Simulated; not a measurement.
Single-point calculation of Ru

System: Ru (2 atoms in the cell).
Method: DFT, r2SCAN, plane waves (500 eV) with PAW, scalar-relativistic, spin-polarised.

It belongs to a series of runs on one base structure; here: volume × 1.0. Figures and captions count atoms from 1; the log counts them from 0 in places.

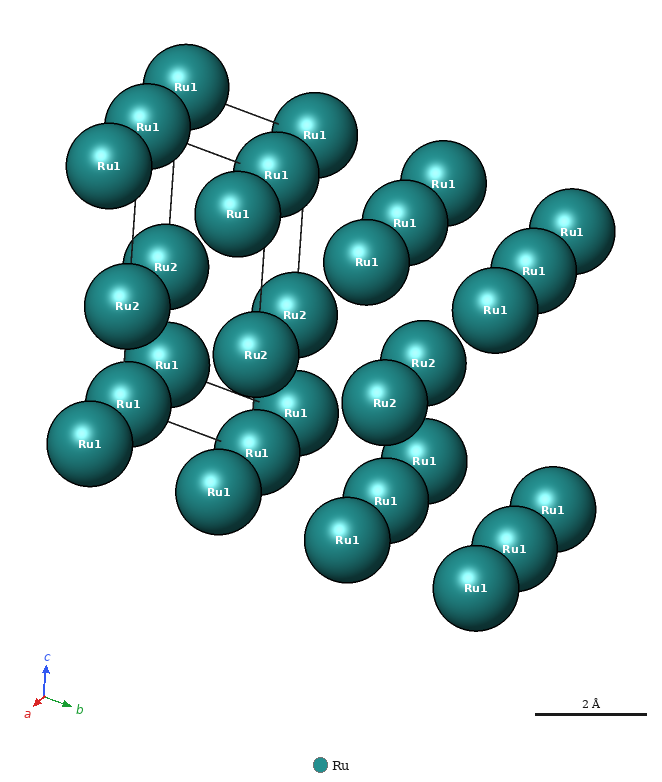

Figure 1. The structure (spheres-only view of the cell of the calculation, repeated 2 × 3 × 1, seen slightly off an axis; atoms are numbered from 1 in the order of the input).

**Input file**
```yaml
crystal:
  lattice:
    - [-1.820050553, 1.4923205267, 1.3321495872]
    - [1.4923205267, -1.820050553, 1.3321495872]
    - [3.2962585206, 3.2962585206, -1.9323877304]
  atoms:
    - { symbol: Ru, position: [0.9584460289, 0.0415539711, 1.0], spin: 1.0 }
    - { symbol: Ru, position: [0.7915539711, 0.2084460289, 0.5], spin: 1.0 }
hamiltonian:
  xc: r2scan
  pseudopotentials:
    kind: paw
    paw:
      Ru: "pseudopotentials/Ru.paw"
basis:
  ecutwfc: 500
  fft_grid_basis: typed
kpoints:
  mp_grid: { grid: [17, 17, 8], shift: [0, 0, 0] }
magnetization:
  spin_polarized: true
scf:
  occupations: { method: fermi_dirac, width: 0.05 }
  lower_state_search: "off"
output:
  stress: true
  write_density: true
  write_potential: true
  elf: true
  volumetric_format: npy
```

Machine: 2 threads of Arm Neoverse V1, 24 GiB of memory available, shared host.

Launch command:
```bash
dft run input.yaml --threads 2 --pin off --max-ram 6144MiB --backend cpu --events-out ev --progress --plain --runs-dir out
```

**The program's output**
```
Engine: dft, aarch64-unknown-linux-gnu
Pseudopotentials: kind: paw
Pseudopotential: Ru, paw, valence charge 16, recommended cutoff 500 eV (meta_gga), [file]
Functional definition: r2SCAN
  parameter k0 = 0.174
  parameter k1 = 0.065
  parameter a1 = 4.9479
  exchange = r2scan_x(k0 = k0, k1 = k1, a1 = a1)
  correlation = r2scan_c
Crystal: 2 atoms, lattice volume = 26.992 Å³
Basis set: ecut = 500 eV, 687 PW (Γ), exchange–correlation on 80×80×160 points (64 copies of the dense FFT grid, shifted against one another)
Bands: 21, of which v1, the nominal top of the filled ones, is band 16 counted from 1 (15 counted from 0)
Symmetry: 4 space group operations
Space group: C2/c (ITA 15), of the structure as read, at distance tolerance 3.0e-5 Å
Magnetic group: BNS 15.85 (UNI 92), of the structure as read, at distance tolerance 3.0e-5 Å
k-points: 621 of 2312
Non-local potential: Ru, projectors of the file, l = 0: 3, l = 1: 2, l = 2: 2, l = 3: 1
PAW form: soft (Blöchl's): semilocal exchange-correlation on the pseudo side does not see the compensation charge
PAW frozen core: Ru, regenerated for the run's functional (the file was generated under x = pbe(κ = 0.804, μ = 0.2195149727645171), c = pbe(β = 0.06672455060314922))
PAW one-centre angular grid: Ru, 590 points (default); XC on 160 Gauss nodes
Initial density: superposition of atomic densities (chi_scale 0.1, normalization cell)
Starting moments: Σ|m| = 2 μB on 2 of 2 sites
Initial wavefunctions: pseudopotential atomic-orbital guess
Functional: x = r2scan, c = r2scan; τ floored in thin density (d = 2e-4 eV/Å³)
SCF iter   1: F=-11780.043907 eV  HF=-11782.043902 eV  |F-HF|=2.00e0  |Δ(HF+E_count)|=         —  Δρ=9.99e-2 (↑9.99e-2 ↓3.67e-2)  dr2=3.47e0  dr2_τ=7.15e-2  dr2_m=5.83e-1  M=0.579 μB ∫|m|=0.595 μB  β_m=0.30  ethr=3.10e-3  ⟨swp⟩=5.1  Hψ=113698  notcnv=0
preconditioner: auto → none  [metal: Δε(μ)=0.001 eV  Ē_g=8.246 eV  σ=0.050 eV  W_gap=0.00  n_scr=8 (ndim 8)  ℏωp=28.6 eV  f_vac=0.000  D(μ)=1.32/eV (n_scr^D=10)  sad-step TF]
SCF iter   2: F=-11780.878587 eV  HF=-11781.415091 eV  |F-HF|=5.37e-1  |Δ(HF+E_count)|=   6.29e-1  Δρ=6.92e-2 (↑6.92e-2 ↓2.66e-2)  dr2=1.44e0  dr2_τ=1.85e-2  dr2_m=3.36e-1  M=0.489 μB ∫|m|=0.511 μB  β_m=0.30  ethr=3.10e-3  ⟨swp⟩=2.6  Hψ=53436  notcnv=0  defer=378  κ⁻¹=1.0e0(r=1)
SCF iter   3: F=-11781.371752 eV  HF=-11781.228440 eV  |F-HF|=1.43e-1  |Δ(HF+E_count)|=   1.87e-1  Δρ=3.05e-2 (↑3.05e-2 ↓2.75e-2)  dr2=4.84e-2  dr2_τ=1.03e-2  dr2_m=1.88e-1  M=0.432 μB ∫|m|=0.454 μB  β_m=0.30  ethr=3.10e-3  ⟨swp⟩=2.1  Hψ=51707  notcnv=0  defer=378  κ⁻¹=6.2e-4(r=2)
SCF iter   4: F=-11781.377546 eV  HF=-11781.339679 eV  |F-HF|=3.79e-2  |Δ(HF+E_count)|=   1.11e-1  Δρ=2.68e-2 (↑1.65e-2 ↓2.68e-2)  dr2=3.35e-2  dr2_τ=2.39e-3  dr2_m=1.12e-1  M=0.374 μB ∫|m|=0.397 μB  β_m=0.30  ethr=1.51e-4  ⟨swp⟩=2.1  Hψ=58803  notcnv=0  defer=356  κ⁻¹=3.7e-4(r=3)
SCF iter   5: F=-11781.397559 eV  HF=-11781.365245 eV  |F-HF|=3.23e-2  |Δ(HF+E_count)|=   2.56e-2  Δρ=1.79e-2 (↑1.79e-2 ↓1.62e-2)  dr2=1.31e-3  dr2_τ=1.35e-3  dr2_m=7.15e-2  M=0.314 μB ∫|m|=0.339 μB  β_m=0.30  ethr=1.05e-4  ⟨swp⟩=2.0  Hψ=53358  notcnv=0  defer=352  κ⁻¹=2.1e-6(r=4)
SCF iter   6: F=-11781.402610 eV  HF=-11781.382013 eV  |F-HF|=2.06e-2  |Δ(HF+E_count)|=   1.68e-2  Δρ=1.37e-2 (↑1.32e-2 ↓1.37e-2)  dr2=7.99e-5  dr2_τ=6.60e-4  dr2_m=4.48e-2  M=0.270 μB ∫|m|=0.295 μB  β_m=0.30  ethr=4.08e-6  ⟨swp⟩=2.2  Hψ=53861  notcnv=0  defer=341  κ⁻¹=1.2e-6(r=5)
SCF iter   7: F=-11781.405831 eV  HF=-11781.392770 eV  |F-HF|=1.31e-2  |Δ(HF+E_count)|=   1.08e-2  Δρ=1.11e-2 (↑1.11e-2 ↓1.05e-2)  dr2=1.46e-4  dr2_τ=4.30e-4  dr2_m=2.88e-2  M=0.232 μB ∫|m|=0.256 μB  β_m=0.53  ethr=2.50e-7  ⟨swp⟩=2.1  Hψ=46546  notcnv=0  defer=340
Mixer restart at iter 7: flushing history
spin-set hold released at iteration 7 (site moments contracting): the magnetisation degrees of freedom join the quasi-Newton model from the next iteration; the mixer history was flushed
SCF iter   8: F=-11781.409036 eV  HF=-11781.403096 eV  |F-HF|=5.94e-3  |Δ(HF+E_count)|=   1.03e-2  Δρ=6.90e-3 (↑6.90e-3 ↓6.67e-3)  dr2=2.87e-5  dr2_τ=2.53e-4  dr2_m=1.14e-2  M=0.184 μB ∫|m|=0.208 μB  β_m=1.20  ethr=2.50e-7  ⟨swp⟩=2.0  Hψ=45977  notcnv=0  defer=340  κ⁻¹=1.0e0(r=1)
SCF iter   9: F=-11781.413378 eV  HF=-11781.410551 eV  |F-HF|=2.83e-3  |Δ(HF+E_count)|=   7.46e-3  Δρ=1.10e-3 (↑1.01e-3 ↓1.10e-3)  dr2=1.08e-5  dr2_τ=3.26e-5  dr2_m=2.69e-4  M=0.078 μB ∫|m|=0.094 μB  β_m=1.20  ethr=8.96e-8  ⟨swp⟩=3.1  Hψ=60022  notcnv=0  defer=336  κ⁻¹=2.8e-3(r=2)
SCF iter  10: F=-11781.414167 eV  HF=-11781.412819 eV  |F-HF|=1.35e-3  |Δ(HF+E_count)|=   2.27e-3  Δρ=3.09e-4 (↑2.90e-4 ↓3.09e-4)  dr2=2.11e-6  dr2_τ=1.77e-6  dr2_m=2.06e-5  M=0.040 μB ∫|m|=0.047 μB  β_m=1.20  ethr=3.39e-8  ⟨swp⟩=3.1  Hψ=65907  notcnv=0  defer=297  κ⁻¹=8.9e-4(r=3)
SCF iter  11: F=-11781.414366 eV  HF=-11781.413879 eV  |F-HF|=4.86e-4  |Δ(HF+E_count)|=   1.06e-3  Δρ=1.50e-4 (↑1.50e-4 ↓1.48e-4)  dr2=2.61e-7  dr2_τ=5.32e-7  dr2_m=5.15e-6  M=0.022 μB ∫|m|=0.026 μB  β_m=1.20  ethr=6.59e-9  ⟨swp⟩=3.1  Hψ=66343  notcnv=0  defer=280  κ⁻¹=7.3e-5(r=4)
SCF iter  12: F=-11781.414427 eV  HF=-11781.414270 eV  |F-HF|=1.57e-4  |Δ(HF+E_count)|=   3.91e-4  Δρ=8.33e-5 (↑8.33e-5 ↓8.10e-5)  dr2=7.52e-8  dr2_τ=1.62e-7  dr2_m=1.60e-6  M=0.012 μB ∫|m|=0.014 μB  β_m=1.20  ethr=3.13e-10  ⟨swp⟩=12.4  Hψ=241956  notcnv=0  κ⁻¹=4.5e-6(r=5)
SCF iter  13: F=-11781.414448 eV  HF=-11781.414415 eV  |F-HF|=3.30e-5  |Δ(HF+E_count)|=   1.45e-4  Δρ=3.78e-5 (↑3.69e-5 ↓3.78e-5)  dr2=3.03e-8  dr2_τ=3.42e-8  dr2_m=3.31e-7  M=0.005 μB ∫|m|=0.006 μB  β_m=1.20  ethr=2.35e-10  ⟨swp⟩=10.2  Hψ=228767  notcnv=0  κ⁻¹=9.0e-7(r=6)
SCF iter  14: F=-11781.414453 eV  HF=-11781.414450 eV  |F-HF|=2.76e-6  |Δ(HF+E_count)|=   3.50e-5  Δρ=1.05e-5 (↑8.72e-6 ↓1.05e-5)  dr2=6.63e-9  dr2_τ=2.18e-9  dr2_m=1.90e-8  M=0.001 μB ∫|m|=0.002 μB  β_m=1.20  ethr=9.48e-11  ⟨swp⟩=10.0  Hψ=202282  notcnv=0  κ⁻¹=2.0e-7(r=7)
SCF iter  15: F=-11781.414453 eV  HF=-11781.414452 eV  |F-HF|=8.68e-7  |Δ(HF+E_count)|=   2.11e-6  Δρ=5.10e-6 (↑4.79e-6 ↓5.10e-6)  dr2=6.44e-10  dr2_τ=6.04e-10  dr2_m=5.56e-9  M=0.001 μB ∫|m|=0.001 μB  β_m=1.20  ethr=2.07e-11  ⟨swp⟩=7.7  Hψ=152495  notcnv=0  κ⁻¹=5.8e-8(r=8)
iter 16 did not close the SCF: its close was put off for a magnetic moment that had not settled (scf_convergence_deferred on its scf_iter line)
SCF iter  16: F=-11781.414453 eV  HF=-11781.414453 eV  |F-HF|=1.89e-7  |Δ(HF+E_count)|=   7.66e-7  Δρ=2.66e-6 (↑2.66e-6 ↓2.59e-6)  dr2=1.22e-10  dr2_τ=1.63e-10  dr2_m=1.60e-9  M=0.000 μB ∫|m|=0.000 μB  β_m=1.20  ethr=2.01e-12  ⟨swp⟩=8.1  Hψ=161265  notcnv=0  κ⁻¹=1.2e-8(r=8)
iter 17 did not close the SCF: its close was put off for a magnetic moment that had not settled (scf_convergence_deferred on its scf_iter line)
SCF iter  17: F=-11781.414453 eV  HF=-11781.414453 eV  |F-HF|=4.23e-9  |Δ(HF+E_count)|=   2.11e-7  Δρ=4.96e-7 (↑4.96e-7 ↓4.91e-7)  dr2=3.96e-12  dr2_τ=6.17e-12  dr2_m=5.69e-11  M=0.000 μB ∫|m|=0.000 μB  β_m=1.20  ethr=1.00e-12  ⟨swp⟩=4.2  Hψ=158508  notcnv=0  κ⁻¹=8.8e-8(r=8)
SCF iter  18: F=-11781.414453 eV  HF=-11781.414453 eV  |F-HF|=4.37e-11  |Δ(HF+E_count)|=   5.06e-9  Δρ=8.68e-8 (↑8.68e-8 ↓8.04e-8)  dr2=9.33e-13  dr2_τ=1.31e-13  dr2_m=8.47e-13  M=0.000 μB ∫|m|=0.000 μB  ethr=1.00e-12  ⟨swp⟩=4.3  Hψ=137403  notcnv=0
WARN: the starting moments were not kept: the SCF closed with an absolute magnetisation of 8.8e-6 μB, where they sum to 2 μB in size (2 sites). That is at most 0.1 of that sum. Measured as dr2_m measures the in/out step, that magnetisation stands 2.2e-11 eV from none, at or under the dr2_threshold of 1.0e-7 eV: it is no larger than a step whose dr2_m would equal this threshold. The system may hold no moment; this SCF shows only that its start led to no more than that. To try another start: raise the starting moments (crystal.atoms[].spin, magnetization.per_species, magnetization.initial_magnetization, or on a non-collinear deck that types none of these the spinor_matrix: blocks that start its atoms; where the total moment is fixed, keep their sum and leave initial_magnetization as it is; typed ones take the place of any that the run laid by itself, positive ones on a crystal's lanthanoids without a Hubbard term where scf.initial_density.shell_occupations: [] is typed) or, if the notice of its spin-set hold's release reads "site moments contracting" or "site moments show no strong build", lengthen the hold (scf.mixing.spin_hold: { on: { confirm: 4 } }). Each may lead to a state that holds a moment. A second SCF, from the converged charge density, with the starting moments and any scf.initial_density.shell_occupations laid on it anew, would have followed, and was not run: the deck does not ask for one (magnetization.retry_lost_moments is false, the default). To let it run, set magnetization.retry_lost_moments: true and run the deck again, where that key's refused combinations let it; where memory then withholds it, that run's warning says so.
SCF 1 converged in 18 iterations: F = -11781.414453 eV  dr2 = 9.33e-13
  greatest PAW one-centre occupation: 0.996 electrons in one spin orbital (limit 2), on the Ru atom at site 1 (counted from 0), in its partial waves of l = 1
```

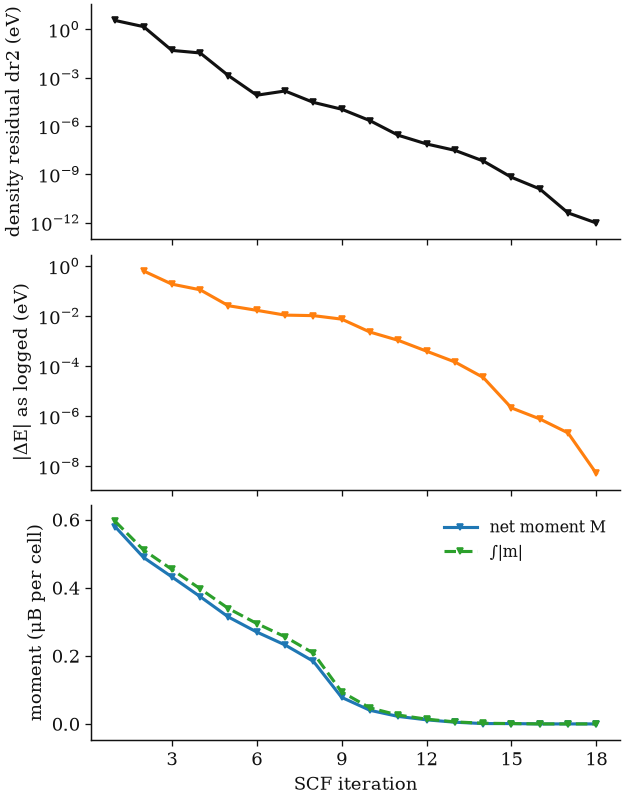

Figure 2. Convergence of the self-consistent field: density residual dr2, size of the energy change and magnetic moment against the SCF iteration. The residual falls almost steadily, with no more than small rises. The net moment goes from 0.6 to 0.0 μB per cell, and ∫|m| falls to zero.

```
this state was not tested for a lower state beside it, because the mixer in use, unlike msr1, does not test its closes by its own steps (another_mixer; see scf.mixing.algorithm and scf.lower_state_search)
SCF converged after 18 iterations
Magnetization: 0.0000 μB (16.0000 up, 16.0000 down)
Absolute magnetization: 0.0000 μB (∫|ρ↑−ρ↓|, with the PAW one-centre terms)
Spin contamination: 0.0000 ħ² per cell (⟨S²⟩ above its minimum at these occupations)
Per-site moments (μB) at R_I (Å): [(4.067394758847012e-6, 1.0894129227547427), (4.067394759040772e-6, 1.0894129227547427)]
Free energy (F): -11781.414453 eV
Harris-Foulkes:  -11781.414453 eV  (|F-HF|=4.37e-11)
Internal energy: -11781.399298 eV  (E = F + TS)
E sigma→0 (E₀):  -11781.406875 eV
Entropy (-TS):   -0.015156 eV (-7.578 meV/atom)
Fermi energy:    23.581881 eV
--- Per-component energies (eV) ---
  E_band       = -133.334709
  E_kinetic    = 1028.576197
  E_local      = -2500.974758  (includes V_loc(G=0)·N_el)
  E_nonlocal   = 685.566603
  E_hartree    = 803.326465
  E_xc         = -368.656235
  E_vxc        = -534.101823  (∫ρ·V_xc dr)
  E_paw        = -6957.700482  (= ΣΔE_a)
  E_vpaw       = -456.637473  (= ΣTr[D̂ρ^β])
  E_aug_tail   = 0.000199  (compensation charges beyond the density's cutoff)
  E_vtau       = 37.583415  (kinetic-family band-sum trace: ∫τ·v_τ [+ j·A + Jᵃ·Aᵃ] dr)
  E_ewald      = -4470.915375
  E_core_change = -0.621911  (= ΣΔE_core)
  E_smearing   = -0.015156  (= −TS)
  E_closure    = 0.000000  (closes the sum)
  Σ components = -11781.414453   (vs F -11781.414453, Δ=0.00e0)
--- Stress (GPa, compression-positive) ---
        0.009471       0.001118      -0.046250
        0.001118       0.009471      -0.046250
       -0.046250      -0.046250      -0.081698
  P = ⅓ Tr σ = -0.0209 GPa (-0.209 kbar)
--- Band table (eV; the first three rows and the last of 1242) ---
  k-point 0 ↑: bands = ["-51.7937", "-51.5607", "-21.5420", "-20.5267", "-20.5261", "-20.3372", "-20.3368", "-20.2796", "15.2022", "17.0340", "20.8308", "20.8340", "21.0647", "21.5491", "21.5500", "22.0479", "22.0551", "24.7971", "24.8044", "24.9743", "34.5297"]
  k-point 1 ↑: bands = ["-51.7849", "-51.5697", "-21.4961", "-20.5195", "-20.5190", "-20.3445", "-20.3441", "-20.3301", "15.3874", "17.0974", "20.7189", "20.7218", "20.9716", "21.4391", "21.4401", "22.3062", "22.3132", "24.3728", "24.8083", "24.8145", "35.3161"]
  k-point 2 ↑: bands = ["-51.7600", "-51.5953", "-21.3647", "-20.4991", "-20.4986", "-20.4728", "-20.3651", "-20.3648", "15.9075", "17.2556", "20.5672", "20.5694", "20.7426", "21.1730", "21.1740", "22.8742", "22.8806", "23.0341", "24.7699", "24.7733", "37.1842"]
  k-point 620 ↓: bands = ["-51.5621", "-51.5621", "-21.4228", "-21.4228", "-20.6199", "-20.6199", "-20.5967", "-20.5967", "17.2079", "17.2079", "18.8113", "18.8113", "22.4247", "22.4247", "23.9717", "23.9717", "25.2636", "25.2636", "27.0515", "27.0515", "34.8544"]
```

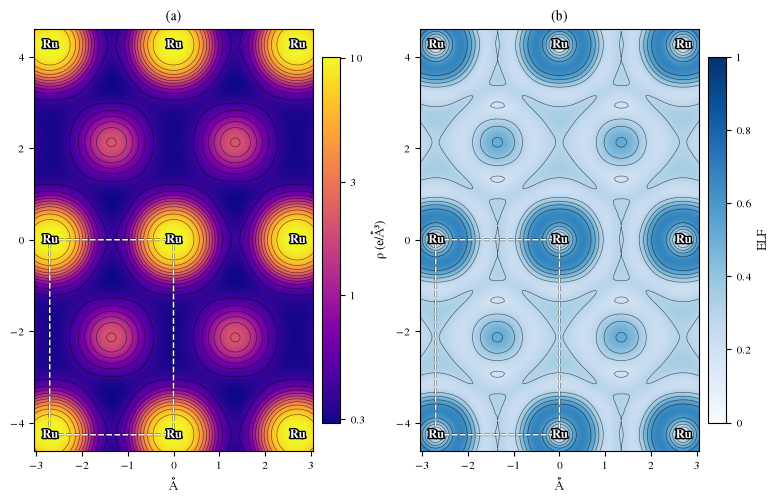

Figure 3. (a) valence pseudo-density; (b) electron localisation function on the (100) plane of the conventional cell. The plane passes through Ru nuclei. Ru–Ru (2.70 Å): ρ at the midpoint is about 0.39 e/Å³; the ELF is about 0.30 at the midpoint; no localised pair between them. Away from the nuclei the density in this plane falls to 0.29 e/Å³ at its lowest. The strong features right at Ru lie inside the PAW spheres (semicore, d or f shells) and say nothing about bonding. Core electrons are frozen (PAW), so the fields are smoothed inside the atomic spheres.

**Results in brief**

| quantity | value |
| --- | --- |
| outcome | converged |
| space group (tolerance 0.01 Å) | P6₃/mmc (194) |
| electrons treated | 32 |
| free energy | −11781.4145 eV |
| Fermi energy | 23.582 eV |
| net moment of the cell | 0.00 μB |
| integrated absolute moment | 0.00 μB |
| pressure | −0.02 GPa |
| wall time | 2.4 min (CPU time 4.8 min) |
| peak memory | 0.86 GiB |

Warnings of the run: some starting moments were not kept; the state was not tested for a lower one.
